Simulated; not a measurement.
# GeB2I3: one candidate of a structure search

Aim: relax a trial structure of GeB2I3 and see where it ends.

Computed with an electronic-structure code (DFT PBE, scalar-relativistic, plane waves, PAW, unless a step's input says otherwise).

## Step 1: The system as given

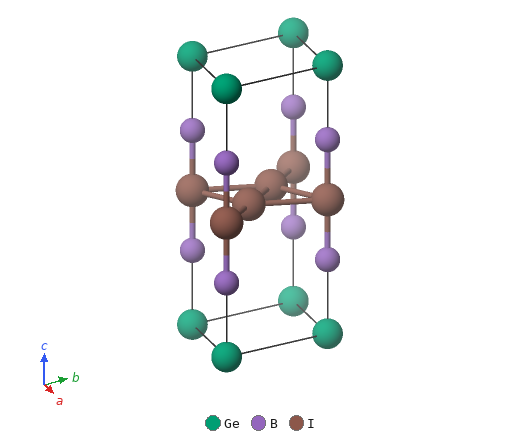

The starting structure, seen slightly off an axis (germanium teal, boron purple, iodine brown). Atoms on the faces are drawn again on the opposite ones.

Structure file:

```
CELL_PARAMETERS angstrom
4.87657 0.00000 0.00000
-2.43828 4.22323 0.00000
0.00000 0.00000 9.58273
ATOMIC_POSITIONS crystal
Ge 0.00000 0.00000 0.00000
B 0.00000 0.00000 0.27656
B 0.00000 0.00000 0.72344
I 0.33333 0.66667 0.50000
I 0.66667 0.33333 0.50000
I 0.00000 0.00000 0.50000
```

A structure generator made this guess: random cell by space group and Wyckoff sites (P6/mmm, No. 191). Lengths come from tabulated atomic sizes and are only a guess.

## Step 2: The guess as it stands, on a coarse mesh

The input, input.yaml:

```yaml
crystal:
  lattice:
    - [4.87656719, 0.0, 0.0]
    - [-2.43828359, 4.22323107, 0.0]
    - [0.0, 0.0, 9.58273356]
  atoms:
    - { symbol: Ge, position: [0.0, 0.0, 0.0] }
    - { symbol: B, position: [0.0, 0.0, 0.27656477] }
    - { symbol: B, position: [0.0, 0.0, 0.72343523] }
    - { symbol: I, position: [0.33333333, 0.66666667, 0.5] }
    - { symbol: I, position: [0.66666667, 0.33333333, 0.5] }
    - { symbol: I, position: [0.0, 0.0, 0.5] }
basis:
  ecutwfc: 420
kpoints:
  mp_grid: { grid: [6, 6, 2] }
hamiltonian:
  xc: pbe
scf:
  occupations: { method: gaussian, width: 0.1 }
  lower_state_search: "off"
output:
  forces: true
  stress: true
  eigenvalues: true
```

Command:

```console
dft run input.yaml --threads 1 --pin off --max-ram 2560MiB --backend cpu --events-out ev --progress --plain --runs-dir out
```

The log of the run (excerpt; [...] marks lines left out):

```text
Warning: RAYON_NUM_THREADS=1 ignored (pool sized by the plan → 1); use --threads N
[...]
Pseudopotentials: kind: paw
Pseudopotential: Ge, paw, valence charge 14, recommended cutoff 420 eV (normal), Ge.paw
Pseudopotential: B, paw, valence charge 3, recommended cutoff 420 eV (normal), B.paw
Pseudopotential: I, paw, valence charge 17, recommended cutoff 420 eV (normal), I.paw
Functional definition: PBE
[...]
Crystal: 6 atoms, lattice volume = 197.355 Å³
Basis set: ecut = 420 eV, 3855 PW (Γ), exchange–correlation on 72×72×144 points (8 copies of the dense FFT grid, shifted against one another)
Bands: 43, of which v1, the nominal top of the filled ones, is band 36 counted from 1 (35 counted from 0)
Symmetry: 24 space group operations
[...]
SCF converged after 8 iterations
Free energy (F): -27127.758314 eV
[...]
E sigma→0 (E₀):  -27127.740556 eV
Entropy (-TS):   -0.035517 eV (-5.919 meV/atom)
Fermi energy:    5.258484 eV
[...]
--- Forces (eV/Å), atoms counted from 1 ---
  atom   1  Ge    -0.00000000     0.00000000     0.00000000
  atom   2  B      0.00000000     0.00000000    -2.82462879
  atom   3  B      0.00000000     0.00000000     2.82462879
  atom   4  I     -0.00000000     0.00000000     0.00000000
  atom   5  I      0.00000000     0.00000000     0.00000000
  atom   6  I      0.00000000    -0.00000000     0.00000000
[...]
--- Stress (GPa, compression-positive) ---
       25.297398       0.000000       0.000000
        0.000000      25.297398       0.000000
        0.000000       0.000000       0.796244
  P = ⅓ Tr σ = 17.1303 GPa (171.303 kbar)
--- Band table (eV; the first three rows and the last of 14) ---
[...]
```

Wall time 6 s (1 thread of Arm Neoverse V2, shared host); peak memory 0.46 GiB.

Read-out: pressure 17.1 GPa, largest force 2.82 eV/Å, gap on this mesh none (metal). A guess like this is first relaxed loosely on the coarse mesh.

(Continued in part 2 of 3.)
